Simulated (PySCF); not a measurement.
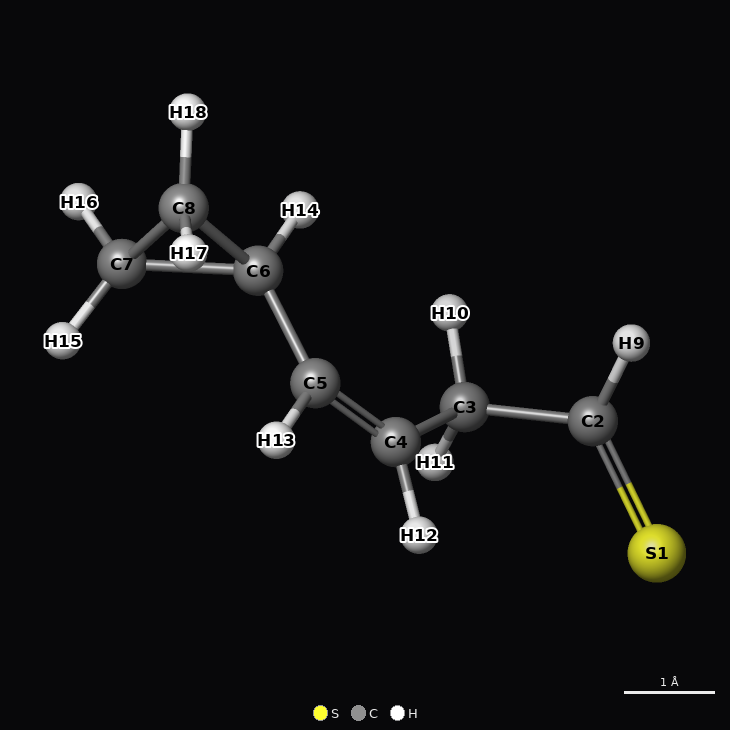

The atoms are numbered. Geometry: a frame of a GFN2-xTB molecular-dynamics simulation, not a minimum.

What are the angles S1–C2–H9, C2–C3–H11, C4–C5–C6, C5–C4–H12, C5–C6–C8, C5–C6–H14, C6–C5–H13, C6–C7–C8, C6–C7–H16, C6–C8–H18, C7–C6–H14, C8–C7–H16?

```csv
angle,degrees
S1–C2–H9,124.6
C2–C3–H11,116.4
C4–C5–C6,128.8
C5–C4–H12,124.4
C5–C6–C8,120.2
C5–C6–H14,119.3
C6–C5–H13,117.8
C6–C7–C8,60.5
C6–C7–H16,121.0
C6–C8–H18,119.0
C7–C6–H14,111.3
C8–C7–H16,115.4
```

Timing: the PBE0/pcSseg-1 NMR shielding run behind this (18 atoms in its input) took 26 s of wall time on one thread (processor not recorded).
